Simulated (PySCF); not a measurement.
# 1,1,1-trifluoroethane (C₂H₃F₃): spin-spin couplings and electronic excitations at several levels of theory

How much do the spin-spin couplings and electronic excitations of 1,1,1-trifluoroethane (C₂H₃F₃) (`CC(F)(F)F`) depend on the level of theory, and what does each level cost?

The runs use PySCF 2.14.0, with density-fitted response routines of our own; the level of theory stands in each step. All values are computed, except where a source is named. Atoms are numbered from 0 throughout.

## Step 1: The molecule as given

8 atoms, charge 0, multiplicity 1; geometry from: GFN2-xTB. The atoms were then displaced at random by about 0.01 Å, so the start is not that level's minimum.

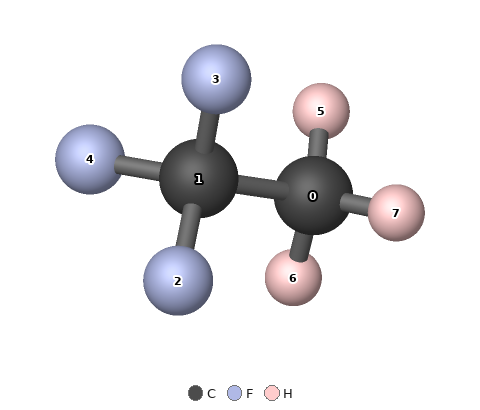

The starting geometry (carbon dark grey, fluorine light blue, hydrogen pink), atoms numbered; sticks join atoms by distance.

## Step 2: Geometry optimisation at PBE0-D3(BJ)/def2-SVP

Job settings and geometry (Å):

```
{"job": {"xc": "PBE0", "basis": "def2-SVP", "d3": "d3bj", "grid": 1, "shake": 0.01, "kind": "geom"}, "charge": 0, "multiplicity": 1}
C      0.829530    -0.063710    -0.074490
C     -0.696100     0.030530     0.059710
F     -1.344460    -0.240330    -1.097700
F     -1.127710    -0.832040     0.966030
F     -1.111990     1.244150     0.435800
H      1.262720     0.191200     0.878830
H      1.140730     0.685780    -0.820410
H      1.102410    -1.034710    -0.400230
```

Started as:

```bash
OMP_NUM_THREADS=1 python probes_run.py task.json out
```

One launch serves the whole session: the jobs run in the order shown.

Output:

```text
step   0  E = -376.90617478  max force = 0.035085
step   1  E = -376.90615399  max force = 0.011488
step   2  E = -376.90843400  max force = 0.005859
step   3  E = -376.90879848  max force = 0.002388
step   4  E = -376.90885596  max force = 0.001061
step   5  E = -376.90888351  max force = 0.000460
step   6  E = -376.90890516  max force = 0.001236
step   7  E = -376.90891600  max force = 0.001119
step   8  E = -376.90891766  max force = 0.000438
optimisation converged
```

Run time: 18 s. Hardware: 1 thread of Arm Neoverse V2, shared host; peak memory 0.37 GiB.

The steps of the relaxation:

| step | energy from step 0 (eV) | largest force component (eV/Å) |
| --- | --- | --- |
| 0 | 0.0000 | 1.8041 |
| 1 | 0.0006 | 0.5907 |
| 2 | -0.0615 | 0.3013 |
| 3 | -0.0714 | 0.1228 |
| 4 | -0.0730 | 0.0546 |
| 5 | -0.0737 | 0.0237 |
| 6 | -0.0743 | 0.0636 |
| 7 | -0.0746 | 0.0575 |
| 8 | -0.0746 | 0.0225 |

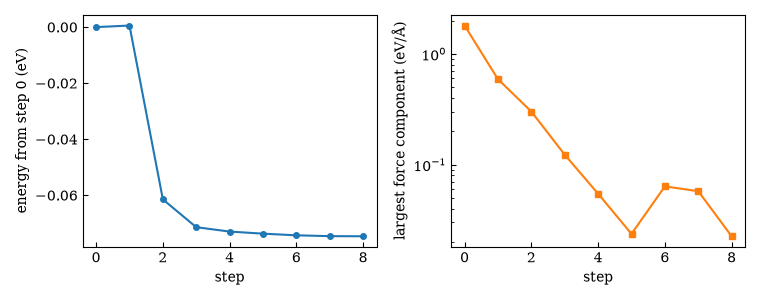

Energy and largest force along the relaxation.

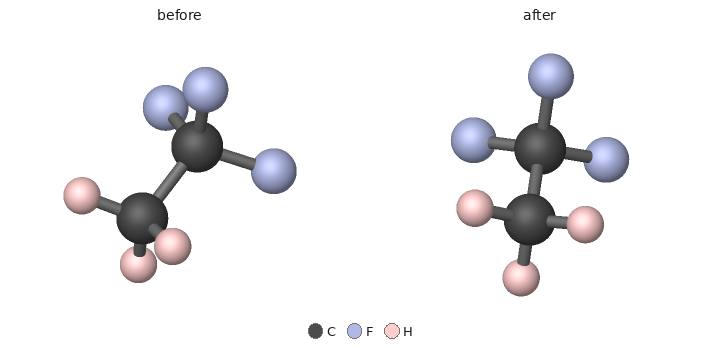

The geometry before (left) and after (right).

Close pairs (by a distance rule), those that changed most:

| bond | before (Å) | after (Å) | change (Å) |
| --- | --- | --- | --- |
| C0–H7 | 1.060 | 1.097 | +0.037 |
| C0–C1 | 1.534 | 1.499 | -0.035 |
| C0–H5 | 1.078 | 1.097 | +0.020 |
| C1–F2 | 1.354 | 1.337 | -0.017 |
| C1–F3 | 1.324 | 1.338 | +0.014 |
| C0–H6 | 1.102 | 1.097 | -0.005 |
| C1–F4 | 1.337 | 1.338 | +0.001 |

The next job starts from the end point, and lists it.

| at the end point | value |
| --- | --- |
| point group (found at 0.08 Å tolerance) | C3v |
| rotational constants (GHz, main isotopes) | 5.528, 5.223, 5.221 |
| dipole moment (D) | 2.17 |

## Step 3: Indirect couplings: B3LYP/def2-TZVP

Job settings and geometry (Å):

```
{"job": {"kind": "j", "xc": "B3LYP", "basis": "def2-TZVP"}, "charge": 0, "multiplicity": 1}
C      0.717766     0.095824     0.339293
C     -0.619972    -0.088996    -0.311441
F     -0.500773    -0.565396    -1.555200
F     -1.383920    -0.948066     0.372929
F     -1.293798     1.064322    -0.391018
H      0.580371     0.485668     1.355760
H      1.315604     0.806181    -0.245541
H      1.238207    -0.869151     0.385865
```

With the program's defaults for keys left out, this is: B3LYP/def2-TZVP indirect spin-spin coupling, non-relativistic, gas phase.

Output:

```text
coarse grid: 7296 points
cycle   1  E = -377.5955195842  dE =  6.862e-01  |g| = 9.296e-01  |ddm| = 2.138e+00
cycle   2  E = -377.4276640856  dE =  1.679e-01  |g| = 1.449e+00  |ddm| = 9.600e-01
cycle   3  E = -377.7300375647  dE = -3.024e-01  |g| = 7.422e-02  |ddm| = 5.794e-01
cycle   4  E = -377.7309282773  dE = -8.907e-04  |g| = 3.907e-02  |ddm| = 6.670e-02
cycle   5  E = -377.7312623654  dE = -3.341e-04  |g| = 3.023e-03  |ddm| = 2.278e-02
cycle   6  E = -377.7312639943  dE = -1.629e-06  |g| = 7.838e-04  |ddm| = 2.267e-03
final grid: 73344 points
cycle   7  E = -377.7339104710  dE = -6.083e-05  |g| = 5.479e-03  |ddm| = 3.514e-02
cycle   8  E = -377.7339061129  dE =  4.358e-06  |g| = 7.507e-03  |ddm| = 5.829e-03
cycle   9  E = -377.7339154245  dE = -9.312e-06  |g| = 5.723e-04  |ddm| = 3.416e-03
cycle  10  E = -377.7339154634  dE = -3.885e-08  |g| = 2.541e-04  |ddm| = 3.583e-04
cycle  11  E = -377.7339154766  dE = -1.319e-08  |g| = 2.160e-05  |ddm| = 1.427e-04
cycle  12  E = -377.7339154766  dE = -5.139e-11  |g| = 1.175e-05  |ddm| = 1.913e-05
converged SCF energy = -377.7339154766

Indirect spin-spin couplings (Hz)
  i      j    bonds     total        FC       PSO       DSO        SD
  0 C    1 C    1     66.881    67.207    -1.622     0.365     0.932
  0 C    2 F    2     36.158    40.096    -4.424    -0.062     0.548
  0 C    3 F    2     36.245    40.198    -4.430    -0.061     0.537
  0 C    4 F    2     36.028    39.951    -4.413    -0.062     0.552
  0 C    5 H    1    129.193   127.351     1.194     0.803    -0.155
  0 C    6 H    1    129.226   127.384     1.194     0.802    -0.155
  0 C    7 H    1    129.287   127.445     1.194     0.803    -0.155
  1 C    2 F    1   -370.567  -347.365   -32.923     1.373     8.348
  1 C    3 F    1   -370.275  -347.255   -32.802     1.373     8.409
  1 C    4 F    1   -370.290  -347.311   -32.767     1.373     8.416
  1 C    5 H    2     -5.404    -5.513    -0.251     0.249     0.110
  1 C    6 H    2     -5.381    -5.490    -0.250     0.249     0.110
  1 C    7 H    2     -5.410    -5.519    -0.251     0.250     0.110
  2 F    3 F    2     25.668    16.236   -32.651    -0.511    42.594
  2 F    4 F    2     25.613    16.807   -33.307    -0.508    42.621
  2 F    5 H    3     30.535    32.262     0.568    -2.247    -0.048
  2 F    6 H    3      0.153     0.756    -0.044    -0.134    -0.425
  2 F    7 H    3      0.198     0.799    -0.044    -0.129    -0.429
  3 F    4 F    2     26.102    16.880   -32.989    -0.506    42.717
  3 F    5 H    3      0.230     0.843    -0.055    -0.126    -0.433
  3 F    6 H    3     30.621    32.346     0.569    -2.246    -0.049
  3 F    7 H    3      0.190     0.799    -0.048    -0.128    -0.433
  4 F    5 H    3      0.142     0.743    -0.041    -0.133    -0.427
  4 F    6 H    3      0.136     0.741    -0.045    -0.131    -0.429
  4 F    7 H    3     30.395    32.120     0.569    -2.245    -0.048
  5 H    6 H    2    -12.167   -12.283     2.102    -2.279     0.293
  5 H    7 H    2    -12.150   -12.265     2.102    -2.280     0.293
  6 H    7 H    2    -12.102   -12.214     2.106    -2.286     0.292
```

Wall time 22 s (1 thread of Arm Neoverse V2, shared host); peak memory 0.77 GiB.

The basis is not made for couplings: without tight functions at the nuclei these values are rough.

Couplings of 1 Hz or more, nine at most for each number of bonds, with means over like pairs (isotopes 13C, 19F, 1H):

| pair | bonds | J (Hz) | Fermi contact (Hz) |
| --- | --- | --- | --- |
| C1–F2 | 1 | -370.4 | -347.3 |
| C0–H5 | 1 | 129.2 | 127.4 |
| C0–C1 | 1 | 66.9 | 67.2 |
| C0–F2 | 2 | 36.1 | 40.1 |
| F2–F3 | 2 | 25.8 | 16.6 |
| H5–H6 | 2 | -12.1 | -12.3 |
| C1–H5 | 2 | -5.4 | -5.5 |
| F2–H5 | 3 | 10.3 | 11.3 |

## Step 4: Indirect couplings: B3LYP/cc-pVTZ

Settings changed since step 3:

```diff
@@ -1,2 +1,2 @@
-{"job": {"kind": "j", "xc": "B3LYP", "basis": "def2-TZVP"}, "charge": 0, "multiplicity": 1}
+{"job": {"kind": "j", "xc": "B3LYP", "basis": "cc-pVTZ"}, "charge": 0, "multiplicity": 1}
 C      0.717766     0.095824     0.339293
```

Level: B3LYP/cc-pVTZ indirect spin-spin coupling, non-relativistic, gas phase.

Output:

```text
coarse grid: 7296 points
cycle   1  E = -377.5836097682  dE =  6.780e-01  |g| = 9.325e-01  |ddm| = 5.363e+00
cycle   2  E = -377.4189244787  dE =  1.647e-01  |g| = 1.450e+00  |ddm| = 2.549e+00
cycle   3  E = -377.7176539501  dE = -2.987e-01  |g| = 7.325e-02  |ddm| = 1.539e+00
cycle   4  E = -377.7185357607  dE = -8.818e-04  |g| = 3.854e-02  |ddm| = 1.815e-01
cycle   5  E = -377.7188585453  dE = -3.228e-04  |g| = 3.186e-03  |ddm| = 6.342e-02
cycle   6  E = -377.7188603606  dE = -1.815e-06  |g| = 8.870e-04  |ddm| = 5.684e-03
final grid: 73344 points
cycle   7  E = -377.7141934010  dE = -6.478e-05  |g| = 7.620e-03  |ddm| = 6.428e-02
cycle   8  E = -377.7141848322  dE =  8.569e-06  |g| = 1.071e-02  |ddm| = 2.054e-02
cycle   9  E = -377.7142018664  dE = -1.703e-05  |g| = 6.359e-04  |ddm| = 1.182e-02
cycle  10  E = -377.7142019238  dE = -5.738e-08  |g| = 2.408e-04  |ddm| = 1.092e-03
cycle  11  E = -377.7142019359  dE = -1.212e-08  |g| = 2.868e-05  |ddm| = 4.031e-04
cycle  12  E = -377.7142019361  dE = -1.442e-10  |g| = 8.754e-06  |ddm| = 5.246e-05
converged SCF energy = -377.7142019361

Indirect spin-spin couplings (Hz)
  i      j    bonds     total        FC       PSO       DSO        SD
  0 C    1 C    1     59.410    59.640    -1.535     0.365     0.939
  0 C    2 F    2     33.586    37.643    -4.502    -0.060     0.505
  0 C    3 F    2     33.680    37.751    -4.507    -0.059     0.494
  0 C    4 F    2     33.456    37.500    -4.492    -0.060     0.509
  0 C    5 H    1    121.042   118.945     1.184     0.781     0.131
  0 C    6 H    1    121.072   118.976     1.184     0.781     0.132
  0 C    7 H    1    121.146   119.049     1.184     0.782     0.131
  1 C    2 F    1   -320.953  -298.246   -32.429     1.377     8.344
  1 C    3 F    1   -320.806  -298.282   -32.304     1.378     8.403
  1 C    4 F    1   -320.819  -298.335   -32.271     1.378     8.409
  1 C    5 H    2     -4.835    -4.924    -0.266     0.247     0.108
  1 C    6 H    2     -4.813    -4.902    -0.265     0.246     0.108
  1 C    7 H    2     -4.836    -4.924    -0.267     0.247     0.108
  2 F    3 F    2     44.224    33.472   -31.325    -0.502    42.579
  2 F    4 F    2     44.118    33.984   -31.970    -0.499    42.603
  2 F    5 H    3     25.433    27.117     0.659    -2.251    -0.092
  2 F    6 H    3     -0.696    -0.017    -0.153    -0.136    -0.390
  2 F    7 H    3     -0.656     0.023    -0.153    -0.130    -0.395
  3 F    4 F    2     44.703    34.148   -31.649    -0.498    42.702
  3 F    5 H    3     -0.640     0.052    -0.164    -0.128    -0.399
  3 F    6 H    3     25.510    27.191     0.660    -2.249    -0.092
  3 F    7 H    3     -0.682     0.004    -0.157    -0.130    -0.399
  4 F    5 H    3     -0.704    -0.026    -0.150    -0.135    -0.394
  4 F    6 H    3     -0.698    -0.017    -0.154    -0.133    -0.395
  4 F    7 H    3     25.315    26.995     0.660    -2.249    -0.091
  5 H    6 H    2    -11.532   -11.858     2.293    -2.322     0.355
  5 H    7 H    2    -11.514   -11.839     2.294    -2.323     0.354
  6 H    7 H    2    -11.469   -11.791     2.298    -2.329     0.353
```

Wall time 25 s (1 thread of Arm Neoverse V2, shared host); peak memory 0.78 GiB.

The basis is not made for couplings: without tight functions at the nuclei these values are rough.

In short: J(C1,F2) -320.9 Hz, J(C0,H5) 121.1 Hz, J(C0,C1) 59.4 Hz (means over like pairs).

## Step 5: Indirect couplings: B3LYP/6-31G*

Settings changed since step 4:

```diff
@@ -1,2 +1,2 @@
-{"job": {"kind": "j", "xc": "B3LYP", "basis": "cc-pVTZ"}, "charge": 0, "multiplicity": 1}
+{"job": {"kind": "j", "xc": "B3LYP", "basis": "6-31G*"}, "charge": 0, "multiplicity": 1}
 C      0.717766     0.095824     0.339293
```

With the program's defaults for keys left out, this is: B3LYP/6-31G* indirect spin-spin coupling, non-relativistic, gas phase.

Output:

```text
coarse grid: 7296 points
cycle   1  E = -377.4087553145  dE =  6.803e-01  |g| = 9.263e-01  |ddm| = 2.540e+00
cycle   2  E = -377.2481355436  dE =  1.606e-01  |g| = 1.392e+00  |ddm| = 1.289e+00
cycle   3  E = -377.5537262528  dE = -3.056e-01  |g| = 6.921e-02  |ddm| = 7.804e-01
cycle   4  E = -377.5547072037  dE = -9.810e-04  |g| = 2.873e-02  |ddm| = 7.656e-02
cycle   5  E = -377.5549051207  dE = -1.979e-04  |g| = 3.429e-03  |ddm| = 2.354e-02
cycle   6  E = -377.5549076011  dE = -2.480e-06  |g| = 8.154e-04  |ddm| = 3.823e-03
final grid: 73344 points
cycle   7  E = -377.5503900553  dE = -1.180e-05  |g| = 6.692e-03  |ddm| = 1.267e-02
cycle   8  E = -377.5503829888  dE =  7.066e-06  |g| = 9.343e-03  |ddm| = 1.026e-02
cycle   9  E = -377.5503981642  dE = -1.518e-05  |g| = 5.031e-04  |ddm| = 5.784e-03
cycle  10  E = -377.5503982161  dE = -5.188e-08  |g| = 9.743e-05  |ddm| = 4.082e-04
cycle  11  E = -377.5503982179  dE = -1.861e-09  |g| = 2.230e-05  |ddm| = 7.871e-05
cycle  12  E = -377.5503982180  dE = -1.078e-10  |g| = 4.823e-06  |ddm| = 2.072e-05
converged SCF energy = -377.5503982180

Indirect spin-spin couplings (Hz)
  i      j    bonds     total        FC       PSO       DSO        SD
  0 C    1 C    1     82.455    82.564    -1.278     0.365     0.804
  0 C    2 F    2     33.277    36.379    -3.618    -0.038     0.554
  0 C    3 F    2     33.336    36.450    -3.621    -0.037     0.543
  0 C    4 F    2     33.203    36.293    -3.609    -0.038     0.557
  0 C    5 H    1    147.228   145.441     0.786     0.847     0.153
  0 C    6 H    1    147.231   145.445     0.786     0.847     0.153
  0 C    7 H    1    147.302   145.516     0.785     0.848     0.153
  1 C    2 F    1   -257.270  -238.703   -26.541     1.486     6.488
  1 C    3 F    1   -257.392  -238.973   -26.440     1.486     6.536
  1 C    4 F    1   -257.412  -239.025   -26.414     1.486     6.541
  1 C    5 H    2     -3.385    -3.516    -0.201     0.256     0.077
  1 C    6 H    2     -3.375    -3.506    -0.201     0.255     0.077
  1 C    7 H    2     -3.387    -3.519    -0.202     0.257     0.077
  2 F    3 F    2    122.807    97.340   -16.589    -0.307    42.364
  2 F    4 F    2    122.769    97.879   -17.183    -0.305    42.377
  2 F    5 H    3     26.127    28.139     0.148    -2.178     0.018
  2 F    6 H    3      0.175     0.956    -0.350    -0.070    -0.361
  2 F    7 H    3      0.201     0.978    -0.349    -0.064    -0.364
  3 F    4 F    2    123.239    97.963   -16.887    -0.303    42.465
  3 F    5 H    3      0.247     1.034    -0.358    -0.062    -0.367
  3 F    6 H    3     26.234    28.243     0.150    -2.177     0.018
  3 F    7 H    3      0.215     0.997    -0.352    -0.063    -0.367
  4 F    5 H    3      0.147     0.924    -0.345    -0.069    -0.364
  4 F    6 H    3      0.156     0.936    -0.349    -0.067    -0.364
  4 F    7 H    3     26.018    28.028     0.150    -2.177     0.018
  5 H    6 H    2    -15.618   -14.934     1.204    -2.191     0.304
  5 H    7 H    2    -15.603   -14.917     1.204    -2.193     0.303
  6 H    7 H    2    -15.562   -14.872     1.208    -2.199     0.302
```

Run time: 7.3 s. Hardware: 1 thread of Arm Neoverse V2, shared host; peak memory 0.44 GiB.

This basis has no tight s functions, so the Fermi-contact terms are rough.

Key values: J(C1,F2) -257.4 Hz, J(C0,H5) 147.3 Hz, J(F2,F3) 122.9 Hz (means over like pairs).

## Step 6: TDDFT and polarisability: HF/def2-SVPD

Settings changed since step 5:

```diff
@@ -1,2 +1,2 @@
-{"job": {"kind": "j", "xc": "B3LYP", "basis": "6-31G*"}, "charge": 0, "multiplicity": 1}
+{"job": {"kind": "uv", "xc": "HF", "basis": "def2-SVPD", "ip": true}, "charge": 0, "multiplicity": 1}
 C      0.717766     0.095824     0.339293
```

Method: TDDFT HF/def2-SVPD, vertical, gas phase, core orbitals frozen in the response.

Output:

```text
final grid: 73344 points
cycle   1  E = -375.3867315326  dE =  8.305e-01  |g| = 8.723e-01  |ddm| = 3.011e+00
cycle   2  E = -375.5009941578  dE = -1.143e-01  |g| = 5.037e-01  |ddm| = 1.189e+00
cycle   3  E = -375.5428492420  dE = -4.186e-02  |g| = 6.024e-02  |ddm| = 4.561e-01
cycle   4  E = -375.5439982580  dE = -1.149e-03  |g| = 1.768e-02  |ddm| = 1.020e-01
cycle   5  E = -375.5440992925  dE = -1.010e-04  |g| = 3.317e-03  |ddm| = 3.050e-02
cycle   6  E = -375.5441048867  dE = -5.594e-06  |g| = 7.027e-04  |ddm| = 1.069e-02
cycle   7  E = -375.5441051382  dE = -2.514e-07  |g| = 1.764e-04  |ddm| = 1.679e-03
cycle   8  E = -375.5441051540  dE = -1.583e-08  |g| = 5.152e-05  |ddm| = 3.808e-04
cycle   9  E = -375.5441051552  dE = -1.171e-09  |g| = 1.277e-05  |ddm| = 1.270e-04
cycle  10  E = -375.5441051552  dE = -8.276e-11  |g| = 3.568e-06  |ddm| = 3.283e-05
converged SCF energy = -375.5441051552

Static polarisability (au): isotropic 26.672, principal 26.421 26.427 27.169

Singlet excitations
state   eV       nm        f      main configurations
  1  12.5673     98.7   0.19793   H-1->L 0.76, H-1->L+1 0.11
  2  12.5725     98.6   0.19850   H-2->L 0.76, H-2->L+1 0.11
  3  12.9605     95.7   0.10712   H->L 0.92
  4  14.0820     88.0   0.02641   H-1->L+6 0.24, H->L+5 0.21, H-1->L+1 0.16
  5  14.0828     88.0   0.02726   H-2->L+6 0.23, H->L+4 0.22, H-2->L+1 0.16
  6  14.2485     87.0   0.00390   H->L+1 0.83
  7  14.3600     86.3   0.00002   H->L+4 0.27, H-2->L+1 0.11, H->L+15 0.11
  8  14.3614     86.3   0.00001   H->L+5 0.28, H->L+16 0.11, H-1->L+1 0.10
  9  14.4284     85.9   0.00088   H-1->L+4 0.32, H-2->L+5 0.24
 10  14.4480     85.8   0.06649   H-2->L+4 0.15, H-1->L+5 0.15, H-2->L+1 0.10

Triplet excitations (Tamm-Dancoff, eV): 11.3954 11.3978 11.5658 12.8731
Vertical ionisation energy (delta-SCF) = 14.0128 eV
```

It took 13 s on 1 thread of Arm Neoverse V2, shared host; peak memory 0.52 GiB.

Frontier orbitals and where they lie:

| orbital | eV | atoms |
| --- | --- | --- |
| HOMO−3 | -17.68 | F4 34 %, F3 33 %, F2 33 % |
| HOMO−2 | -16.00 | C0 46 %, H7 22 %, H6 13 % |
| HOMO−1 | -16.00 | C0 46 %, H5 22 %, H6 13 % |
| HOMO | -15.55 | C0 29 %, C1 20 %, F3 14 % |
| LUMO | 2.54 | C0 34 %, C1 16 %, H6 10 % |
| LUMO+1 | 3.53 | C1 16 %, F2 15 %, F4 15 % |
| LUMO+2 | 4.22 | F4 34 %, F2 28 %, F3 18 % |

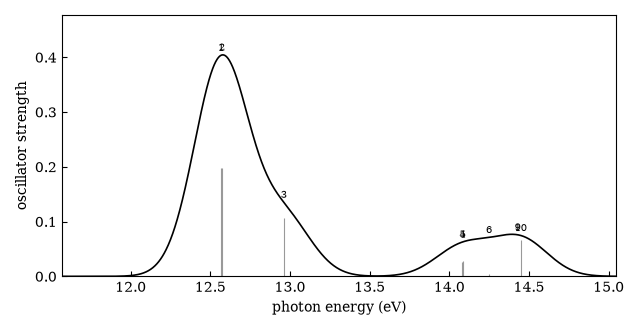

Absorption spectrum from the 10 singlet states computed; above the last one it falls off for lack of states. Lines are broadened to a width of 0.40 eV (Gaussian).

Further results of this job:

| property | computed |
| --- | --- |
| dipole moment (D) | 2.53 |
| polarisability (Å³) | 3.95 |
| HOMO–LUMO gap (eV) | 18.09 |
| −ε(HOMO) (eV) | 15.55 |

## Step 7: Excited states and response: LDA/def2-SVPD

Settings changed since step 6:

```diff
@@ -1,2 +1,2 @@
-{"job": {"kind": "uv", "xc": "HF", "basis": "def2-SVPD", "ip": true}, "charge": 0, "multiplicity": 1}
+{"job": {"kind": "uv", "xc": "LDA", "basis": "def2-SVPD", "ip": true}, "charge": 0, "multiplicity": 1}
 C      0.717766     0.095824     0.339293
```

Method: TDDFT LDA/def2-SVPD, vertical, gas phase, core orbitals frozen in the response.

Output:

```text
coarse grid: 7296 points
cycle   1  E = -374.5772775730  dE =  5.882e-01  |g| = 7.661e-01  |ddm| = 3.312e+00
cycle   2  E = -374.3525264139  dE =  2.248e-01  |g| = 1.409e+00  |ddm| = 1.633e+00
cycle   3  E = -374.6814203740  dE = -3.289e-01  |g| = 1.083e-01  |ddm| = 1.010e+00
cycle   4  E = -374.6836654325  dE = -2.245e-03  |g| = 4.279e-02  |ddm| = 1.334e-01
cycle   5  E = -374.6840630324  dE = -3.976e-04  |g| = 4.151e-03  |ddm| = 3.811e-02
cycle   6  E = -374.6840665159  dE = -3.484e-06  |g| = 1.507e-03  |ddm| = 6.141e-03
final grid: 73344 points
cycle   7  E = -374.7053493468  dE = -3.576e-05  |g| = 4.821e-03  |ddm| = 4.732e-02
cycle   8  E = -374.7053418244  dE =  7.522e-06  |g| = 8.186e-03  |ddm| = 9.279e-03
cycle   9  E = -374.7053532185  dE = -1.139e-05  |g| = 7.911e-04  |ddm| = 6.122e-03
cycle  10  E = -374.7053533256  dE = -1.070e-07  |g| = 2.057e-04  |ddm| = 8.027e-04
cycle  11  E = -374.7053533330  dE = -7.421e-09  |g| = 7.399e-05  |ddm| = 2.131e-04
cycle  12  E = -374.7053533339  dE = -9.175e-10  |g| = 1.925e-05  |ddm| = 6.476e-05
converged SCF energy = -374.7053533339

Static polarisability (au): isotropic 31.091, principal 30.450 30.456 32.367

Singlet excitations
state   eV       nm        f      main configurations
  1   9.5233    130.2   0.05193   H->L 1.00
  2   9.8540    125.8   0.00000   H-1->L 1.00
  3   9.9572    124.5   0.01024   H-2->L 0.95
  4   9.9580    124.5   0.01033   H-3->L 0.95
  5  10.8091    114.7   0.00006   H->L+1 0.98
  6  11.0658    112.0   0.00385   H->L+2 0.81
  7  11.0686    112.0   0.00351   H->L+3 0.81
  8  11.1305    111.4   0.00005   H-1->L+1 0.99
  9  11.1463    111.2   0.06315   H-5->L 0.73, H-2->L+1 0.11, H-3->L+1 0.08
 10  11.1465    111.2   0.06340   H-4->L 0.73, H-3->L+1 0.11, H-2->L+1 0.08

Triplet excitations (Tamm-Dancoff, eV): 9.3852 9.8154 9.8167 9.8201
Vertical ionisation energy (delta-SCF) = 13.2193 eV
```

It took 31 s on 1 thread of Arm Neoverse V2, shared host; peak memory 0.44 GiB.

Key values: HOMO -9.45 eV, LUMO 0.01 eV; lowest singlet 9.52 eV.

(Continued in part 2 of 2.)
